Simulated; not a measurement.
## Geometry relaxation, with input and output: C₄₈H₃₄ (part 3 of 3)

C₄₈H₃₄; RKS PBE-D4/def2-SVP. The geometry: GFN2-xTB start.

Trajectory as extended XYZ, continued
```
82
Properties=species:S:1:pos:R:3:forces:R:3 step=14 energy=-50234.84419
C    16.6077   -0.1148    0.0620   -0.0518  -0.0051   0.0090
C    15.8984   -0.5099   -1.0865    0.0015   0.0625   0.0873
C    14.4967   -0.4972   -1.0880   -0.0087   0.0212   0.0874
C    13.7714   -0.0963    0.0608    0.0337  -0.0045   0.0022
C    12.2875   -0.0866    0.0599    0.0060   0.0019  -0.0008
C    11.5520   -0.4435    1.2145    0.0081   0.0060  -0.0556
C    10.1540   -0.4398    1.2122   -0.0099   0.0265  -0.0583
C     9.4252   -0.0676    0.0579    0.0158   0.0002   0.0001
C     7.9436   -0.0579    0.0566    0.0201   0.0001   0.0001
C     7.2047   -1.0403    0.7548   -0.0015   0.0091  -0.0083
C     5.8069   -1.0354    0.7473    0.0019   0.0116  -0.0097
C     5.0831   -0.0402    0.0518   -0.0069   0.0003   0.0002
C     3.6019   -0.0316    0.0475    0.0212  -0.0011  -0.0011
C     2.8779    1.1800    0.1178   -0.0081   0.0017  -0.0017
C     1.4800    1.1878    0.1182    0.0073  -0.0011   0.0048
C     0.7428   -0.0147    0.0338   -0.0222   0.0008  -0.0001
C    -0.7384   -0.0055    0.0238    0.0118  -0.0007   0.0007
C    -1.4693    0.8841    0.8437   -0.0021  -0.0138  -0.0091
C    -2.8671    0.8887    0.8379    0.0033  -0.0055  -0.0104
C    -3.5973    0.0152    0.0003   -0.0190   0.0000  -0.0006
C    -5.0780    0.0274   -0.0138    0.0008  -0.0007  -0.0008
C    -5.8003   -0.1387   -1.2179   -0.0036   0.0003   0.0308
C    -7.1976   -0.1205   -1.2318    0.0027   0.0101   0.0220
C    -7.9439    0.0532   -0.0422   -0.0096   0.0009   0.0003
C    -9.4258    0.0672   -0.0573    0.0036   0.0003   0.0001
C   -10.1652    0.7847    0.9126    0.0006  -0.0097  -0.0218
C   -11.5628    0.7957    0.9004   -0.0028  -0.0160  -0.0217
C   -12.2930    0.0958   -0.0878   -0.0011  -0.0002   0.0004
C   -13.7758    0.1110   -0.1038   -0.0056   0.0003   0.0004
C   -14.5158    0.1012    1.1020    0.0078  -0.0167  -0.0350
C   -15.9171    0.1120    1.0868   -0.0097   0.0259  -0.0345
C   -16.6110    0.1403   -0.1348    0.0241  -0.0001  -0.0001
C   -15.8902    0.1540   -1.3410   -0.0107  -0.0253   0.0354
C   -14.4890    0.1358   -1.3256    0.0067   0.0164   0.0353
C   -11.5561   -0.6190   -1.0601   -0.0042   0.0157   0.0212
C   -10.1587   -0.6359   -1.0426    0.0007   0.0090   0.0213
C    -7.2183    0.2134    1.1620    0.0021  -0.0115  -0.0212
C    -5.8209    0.2064    1.1759   -0.0032   0.0012  -0.0298
C    -2.8661   -0.8697   -0.8246    0.0048   0.0080   0.0106
C    -1.4685   -0.8853   -0.8073   -0.0028   0.0141   0.0099
C     1.4665   -1.2259   -0.0423    0.0082   0.0000  -0.0058
C     2.8643   -1.2346   -0.0287   -0.0073  -0.0005   0.0041
C     5.8215    0.9463   -0.6408    0.0019  -0.0120   0.0100
C     7.2193    0.9340   -0.6435   -0.0023  -0.0102   0.0081
C    10.1604    0.2949   -1.0953   -0.0090  -0.0279   0.0589
C    11.5584    0.2801   -1.0957    0.0071  -0.0065   0.0574
C    14.5007    0.2942    1.2107    0.0003  -0.0179  -0.0974
C    15.9025    0.2884    1.2106   -0.0024  -0.0567  -0.1008
H    17.7085   -0.1221    0.0625   -0.0043   0.0015   0.0000
H    16.4391   -0.8344   -1.9899    0.0077   0.0064   0.0391
H    13.9526   -0.8318   -1.9852   -0.0081   0.0138   0.0346
H    12.0874   -0.7502    2.1262    0.0089   0.0065  -0.0186
H     9.6129   -0.7103    2.1321   -0.0037   0.0031  -0.0216
H     7.7390   -1.8354    1.2969    0.0006   0.0051  -0.0050
H     5.2603   -1.8079    1.3096    0.0007   0.0054  -0.0054
H     3.4246    2.1322    0.1936   -0.0002  -0.0004   0.0009
H     0.9437    2.1478    0.1640    0.0005   0.0006  -0.0007
H    -0.9283    1.5699    1.5133    0.0021  -0.0001  -0.0023
H    -3.4085    1.6000    1.4800   -0.0034  -0.0032  -0.0008
H    -5.2529   -0.2441   -2.1670    0.0042   0.0000   0.0085
H    -7.7216   -0.2066   -2.1955   -0.0071  -0.0027   0.0114
H    -9.6347    1.3775    1.6731    0.0028  -0.0107  -0.0152
H   -12.1025    1.3922    1.6522   -0.0015  -0.0102  -0.0165
H   -13.9824    0.0519    2.0642   -0.0008   0.0082  -0.0243
H   -16.4718    0.0934    2.0385    0.0026  -0.0042  -0.0288
H   -17.7115    0.1518   -0.1468    0.0007  -0.0003   0.0001
H   -16.4234    0.1839   -2.3044    0.0014   0.0041   0.0280
H   -13.9338    0.1741   -2.2758   -0.0011  -0.0085   0.0239
H   -12.0915   -1.2049   -1.8232   -0.0012   0.0110   0.0168
H    -9.6241   -1.2393   -1.7919    0.0028   0.0107   0.0154
H    -7.7598    0.3091    2.1151   -0.0064   0.0030  -0.0121
H    -5.2906    0.3024    2.1357    0.0036  -0.0003  -0.0094
H    -3.4071   -1.5727   -1.4760   -0.0044   0.0012   0.0007
H    -0.9265   -1.5790   -1.4679    0.0023   0.0004   0.0014
H     0.9193   -2.1795   -0.0936    0.0006  -0.0005   0.0007
H     3.4004   -2.1932   -0.0992   -0.0002   0.0003  -0.0018
H     5.2865    1.7255   -1.2050    0.0006  -0.0052   0.0050
H     7.7652    1.7222   -1.1840    0.0011  -0.0044   0.0050
H     9.6242    0.5721   -2.0161   -0.0043  -0.0020   0.0208
H    12.0990    0.5796   -2.0067    0.0092  -0.0063   0.0179
H    13.9604    0.6374    2.1067   -0.0129  -0.0152  -0.0267
H    16.4466    0.6068    2.1140    0.0099  -0.0074  -0.0344
82
Properties=species:S:1:pos:R:3:forces:R:3 step=19 energy=-50234.85868
C    16.6182   -0.1172    0.0684   -0.0311   0.0039  -0.0001
C    15.9106   -0.3188   -1.1287    0.0176  -0.0055   0.0361
C    14.5094   -0.3091   -1.1305   -0.0151   0.0077   0.0398
C    13.7814   -0.0972    0.0644    0.0220  -0.0045   0.0002
C    12.2984   -0.0869    0.0623   -0.0153   0.0005   0.0000
C    11.5597   -0.6028    1.1523    0.0112   0.0230  -0.0222
C    10.1619   -0.5947    1.1496   -0.0106   0.0037  -0.0255
C     9.4332   -0.0673    0.0579    0.0218   0.0010   0.0004
C     7.9522   -0.0575    0.0553   -0.0118   0.0007   0.0018
C     7.2100   -1.1021    0.6537    0.0059   0.0158  -0.0035
C     5.8125   -1.0947    0.6478   -0.0059   0.0079  -0.0133
C     5.0867   -0.0395    0.0482    0.0164   0.0006   0.0013
C     3.6059   -0.0306    0.0430   -0.0059   0.0001  -0.0028
C     2.8788    1.1766    0.1567    0.0019  -0.0029  -0.0011
C     1.4813    1.1847    0.1534   -0.0012  -0.0024   0.0063
C     0.7409   -0.0133    0.0289    0.0068   0.0007  -0.0030
C    -0.7398   -0.0038    0.0192   -0.0042  -0.0025   0.0026
C    -1.4730    0.9097    0.8108    0.0013   0.0058  -0.0063
C    -2.8705    0.9176    0.8022   -0.0021  -0.0057   0.0043
C    -3.6043    0.0167   -0.0031    0.0028  -0.0027   0.0033
C    -5.0848    0.0286   -0.0161   -0.0133  -0.0018  -0.0004
C    -5.8107   -0.2484   -1.1978    0.0064   0.0127   0.0115
C    -7.2079   -0.2328   -1.2112   -0.0085   0.0013   0.0134
C    -7.9520    0.0536   -0.0427    0.0116  -0.0024   0.0008
C    -9.4330    0.0672   -0.0569   -0.0258   0.0011  -0.0011
C   -10.1693    0.9114    0.8078    0.0123  -0.0194  -0.0211
C   -11.5668    0.9238    0.7952   -0.0133  -0.0229  -0.0230
C   -12.3003    0.0950   -0.0855    0.0240   0.0007  -0.0002
C   -13.7828    0.1097   -0.1007   -0.0324   0.0003  -0.0004
C   -14.5211    0.2997    1.0917    0.0173   0.0001  -0.0392
C   -15.9222    0.3143    1.0774   -0.0172  -0.0197  -0.0414
C   -16.6195    0.1380   -0.1299    0.0357   0.0007   0.0005
C   -15.9012   -0.0524   -1.3226   -0.0174   0.0217   0.0412
C   -14.5001   -0.0657   -1.3080    0.0167  -0.0020   0.0398
C   -11.5655   -0.7481   -0.9515   -0.0133   0.0215   0.0239
C   -10.1681   -0.7629   -0.9361    0.0127   0.0189   0.0217
C    -7.2248    0.3264    1.1396   -0.0083   0.0012  -0.0142
C    -5.8275    0.3176    1.1521    0.0064  -0.0089  -0.0116
C    -2.8711   -0.8958   -0.7957   -0.0021   0.0112  -0.0106
C    -1.4737   -0.9078   -0.7827    0.0013  -0.0036   0.0043
C     1.4679   -1.2202   -0.0879   -0.0013   0.0023  -0.0036
C     2.8654   -1.2290   -0.0774    0.0019   0.0025   0.0057
C     5.8287    1.0069   -0.5472   -0.0062  -0.0086   0.0123
C     7.2262    0.9968   -0.5460    0.0057  -0.0175   0.0007
C    10.1724    0.4503   -1.0314   -0.0104  -0.0058   0.0247
C    11.5701    0.4392   -1.0299    0.0107  -0.0229   0.0225
C    14.5089    0.1039    1.2614   -0.0129   0.0015  -0.0421
C    15.9102    0.0947    1.2634    0.0153  -0.0018  -0.0365
H    17.7188   -0.1246    0.0698   -0.0006  -0.0004   0.0000
H    16.4552   -0.4973   -2.0693   -0.0045   0.0084   0.0197
H    13.9655   -0.4973   -2.0692    0.0033   0.0063   0.0169
H    12.0939   -1.0339    2.0130   -0.0028   0.0024  -0.0154
H     9.6202   -0.9903    2.0226    0.0014   0.0074  -0.0144
H     7.7414   -1.9472    1.1172   -0.0006   0.0060  -0.0061
H     5.2680   -1.9178    1.1353    0.0007   0.0082  -0.0026
H     3.4224    2.1268    0.2693   -0.0003  -0.0016  -0.0001
H     0.9482    2.1444    0.2304   -0.0002  -0.0015  -0.0023
H    -0.9343    1.6166    1.4597   -0.0003  -0.0023   0.0010
H    -3.4090    1.6519    1.4203    0.0011   0.0010  -0.0023
H    -5.2658   -0.4389   -2.1349   -0.0013  -0.0030   0.0065
H    -7.7361   -0.4111   -2.1600    0.0013   0.0009   0.0066
H    -9.6343    1.6002    1.4793   -0.0009  -0.0103  -0.0120
H   -12.1044    1.6196    1.4576    0.0023  -0.0103  -0.0122
H   -13.9862    0.4101    2.0477   -0.0021  -0.0023  -0.0217
H   -16.4749    0.4525    2.0201    0.0035   0.0025  -0.0227
H   -17.7200    0.1494   -0.1412    0.0008  -0.0007   0.0001
H   -16.4371   -0.1792   -2.2766    0.0030  -0.0035   0.0227
H   -13.9479   -0.1870   -2.2529   -0.0024   0.0027   0.0216
H   -12.1032   -1.4338   -1.6244    0.0025   0.0110   0.0119
H    -9.6333   -1.4621   -1.5969   -0.0010   0.0106   0.0118
H    -7.7673    0.5146    2.0783    0.0014  -0.0019  -0.0066
H    -5.2968    0.4995    2.0990   -0.0012   0.0016  -0.0066
H    -3.4104   -1.6215   -1.4232    0.0011  -0.0030   0.0047
H    -0.9351   -1.6218   -1.4239   -0.0003   0.0012   0.0002
H     0.9240   -2.1734   -0.1698   -0.0002   0.0015   0.0011
H     3.3985   -2.1858   -0.1840   -0.0001   0.0018  -0.0021
H     5.2971    1.8364   -1.0379    0.0003  -0.0076   0.0034
H     7.7705    1.8349   -1.0073   -0.0008  -0.0055   0.0070
H     9.6389    0.8530   -1.9061    0.0011  -0.0069   0.0144
H    12.1128    0.8628   -1.8890   -0.0028  -0.0020   0.0154
H    13.9652    0.3004    2.1983    0.0026  -0.0078  -0.0152
H    16.4546    0.2659    2.2054   -0.0040  -0.0083  -0.0187
82
Properties=species:S:1:pos:R:3:forces:R:3 step=23 energy=-50234.86181
C    16.6202   -0.1171    0.0729   -0.0092  -0.0013   0.0007
C    15.9138   -0.2309   -1.1353    0.0060   0.0054   0.0062
C    14.5127   -0.2207   -1.1380   -0.0071  -0.0012   0.0056
C    13.7829   -0.0977    0.0672    0.0123  -0.0004   0.0006
C    12.3001   -0.0874    0.0641   -0.0080   0.0001   0.0000
C    11.5599   -0.6719    1.1171    0.0045   0.0008  -0.0030
C    10.1623   -0.6641    1.1134   -0.0050   0.0035  -0.0072
C     9.4344   -0.0679    0.0580    0.0046   0.0000   0.0000
C     7.9534   -0.0580    0.0544   -0.0004   0.0000   0.0000
C     7.2105   -1.1303    0.5997    0.0018   0.0039  -0.0018
C     5.8131   -1.1223    0.5935   -0.0013   0.0043  -0.0024
C     5.0873   -0.0396    0.0457   -0.0011   0.0001   0.0000
C     3.6064   -0.0304    0.0398    0.0051  -0.0001  -0.0001
C     2.8789    1.1738    0.1792   -0.0018  -0.0015  -0.0002
C     1.4815    1.1824    0.1742    0.0014  -0.0024   0.0002
C     0.7404   -0.0123    0.0250   -0.0050   0.0001   0.0000
C    -0.7404   -0.0026    0.0154    0.0052   0.0000   0.0001
C    -1.4739    0.9185    0.7979   -0.0018  -0.0008  -0.0014
C    -2.8713    0.9272    0.7890    0.0026   0.0002   0.0003
C    -3.6063    0.0181   -0.0060   -0.0045   0.0001   0.0001
C    -5.0869    0.0298   -0.0183    0.0007  -0.0001  -0.0001
C    -5.8143   -0.2943   -1.1868   -0.0001   0.0003   0.0022
C    -7.2115   -0.2815   -1.1991    0.0011   0.0002   0.0020
C    -7.9537    0.0542   -0.0433   -0.0007   0.0000   0.0000
C    -9.4344    0.0676   -0.0566   -0.0064  -0.0001  -0.0002
C   -10.1683    0.9715    0.7460    0.0050  -0.0055  -0.0056
C   -11.5658    0.9843    0.7331   -0.0052  -0.0059  -0.0059
C   -12.3006    0.0944   -0.0836    0.0067   0.0000   0.0001
C   -13.7831    0.1087   -0.0980   -0.0085   0.0001  -0.0001
C   -14.5198    0.3981    1.0742    0.0077  -0.0028  -0.0120
C   -15.9207    0.4116    1.0607   -0.0081  -0.0009  -0.0086
C   -16.6198    0.1363   -0.1258    0.0101  -0.0001   0.0002
C   -15.9032   -0.1528   -1.2984   -0.0082   0.0010   0.0083
C   -14.5022   -0.1665   -1.2844    0.0075   0.0026   0.0122
C   -11.5674   -0.8094   -0.8863   -0.0049   0.0060   0.0058
C   -10.1699   -0.8228   -0.8728    0.0049   0.0054   0.0058
C    -7.2261    0.3771    1.1254    0.0010  -0.0002  -0.0022
C    -5.8288    0.3662    1.1374   -0.0002  -0.0003  -0.0023
C    -2.8727   -0.9021   -0.7895    0.0027  -0.0004  -0.0004
C    -1.4754   -0.9136   -0.7775   -0.0019   0.0008   0.0012
C     1.4679   -1.2164   -0.1158    0.0014   0.0021  -0.0002
C     2.8652   -1.2255   -0.1064   -0.0016   0.0017   0.0002
C     5.8303    1.0339   -0.4973   -0.0015  -0.0043   0.0023
C     7.2277    1.0240   -0.4949    0.0015  -0.0038   0.0017
C    10.1749    0.5183   -0.9942   -0.0052  -0.0035   0.0072
C    11.5725    0.5071   -0.9919    0.0045  -0.0009   0.0031
C    14.5094    0.0153    1.2753   -0.0077   0.0012  -0.0063
C    15.9105    0.0062    1.2783    0.0072  -0.0036  -0.0066
H    17.7208   -0.1247    0.0752    0.0002   0.0003  -0.0001
H    16.4591   -0.3374   -2.0859   -0.0008  -0.0002   0.0082
H    13.9704   -0.3384   -2.0886    0.0016   0.0014   0.0076
H    12.0928   -1.1591    1.9478   -0.0009   0.0029  -0.0053
H     9.6199   -1.1144    1.9585    0.0024   0.0020  -0.0043
H     7.7411   -1.9979    1.0203   -0.0014   0.0028  -0.0014
H     5.2688   -1.9676    1.0412    0.0013   0.0023  -0.0013
H     3.4216    2.1217    0.3131   -0.0004  -0.0004  -0.0001
H     0.9495    2.1410    0.2688    0.0009   0.0001   0.0000
H    -0.9360    1.6309    1.4414   -0.0006   0.0003   0.0001
H    -3.4079    1.6697    1.3987   -0.0002  -0.0002  -0.0003
H    -5.2712   -0.5236   -2.1160   -0.0004   0.0003   0.0022
H    -7.7416   -0.5007   -2.1382   -0.0003   0.0005   0.0028
H    -9.6307    1.7056    1.3651   -0.0018  -0.0055  -0.0045
H   -12.1023    1.7272    1.3427    0.0016  -0.0058  -0.0048
H   -13.9833    0.5878    2.0164   -0.0029  -0.0017  -0.0087
H   -16.4723    0.6303    1.9884    0.0023  -0.0024  -0.0097
H   -17.7203    0.1470   -0.1365   -0.0002   0.0000   0.0000
H   -16.4406   -0.3609   -2.2367    0.0023   0.0023   0.0100
H   -13.9512   -0.3668   -2.2161   -0.0029   0.0018   0.0086
H   -12.1061   -1.5422   -1.5061    0.0016   0.0058   0.0049
H    -9.6346   -1.5670   -1.4818   -0.0016   0.0055   0.0044
H    -7.7687    0.6056    2.0551   -0.0003  -0.0005  -0.0027
H    -5.2982    0.5865    2.0760   -0.0004  -0.0003  -0.0022
H    -3.4108   -1.6367   -1.4073   -0.0003   0.0003   0.0004
H    -0.9383   -1.6336   -1.4131   -0.0006  -0.0002  -0.0001
H     0.9248   -2.1682   -0.2161    0.0009   0.0000  -0.0001
H     3.3973   -2.1801   -0.2348   -0.0005   0.0004   0.0000
H     5.2998    1.8860   -0.9484    0.0013  -0.0023   0.0013
H     7.7720    1.8846   -0.9123   -0.0015  -0.0029   0.0014
H     9.6424    0.9759   -1.8417    0.0023  -0.0020   0.0043
H    12.1155    0.9870   -1.8203   -0.0010  -0.0030   0.0054
H    13.9650    0.1405    2.2237    0.0016  -0.0016  -0.0076
H    16.4535    0.1053    2.2310   -0.0011  -0.0001  -0.0080
```

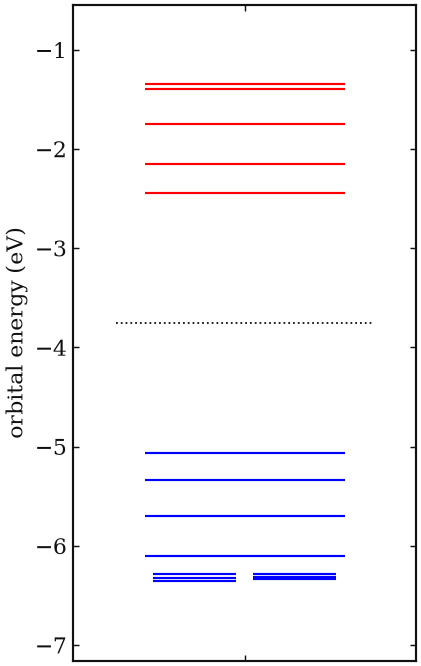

Fig. 1: Orbital energies near the frontier; the dotted line parts filled from empty levels, and levels within 0.02 eV of each other stand side by side. Highest filled −5.06 eV, lowest empty −2.45 eV, 2.61 eV apart.

Key numbers

```json
{"quantity": "outcome", "value": "converged"}
{"quantity": "total energy", "value": "−50234.8619 eV"}
{"quantity": "mean-field energy", "value": "−50231.4983 eV"}
{"quantity": "dispersion energy", "value": "−3.3637 eV"}
{"quantity": "HOMO", "value": "−5.06 eV"}
{"quantity": "LUMO", "value": "−2.45 eV"}
{"quantity": "largest force (length of the vector) at the end", "value": "0.015 eV/Å"}
{"quantity": "dipole moment", "value": "0.02 D"}
{"quantity": "hardware", "value": "4 CPU threads and a GPU, shared host"}
{"quantity": "wall time", "value": "3.4 min (CPU time 5.6 min)"}
{"quantity": "peak memory", "value": "1.3 GiB"}
```

Hardware used: one NVIDIA H100 GPU, with 4 threads of AMD EPYC 7R13. The machine and GPU were shared with other jobs. The program was a development build.
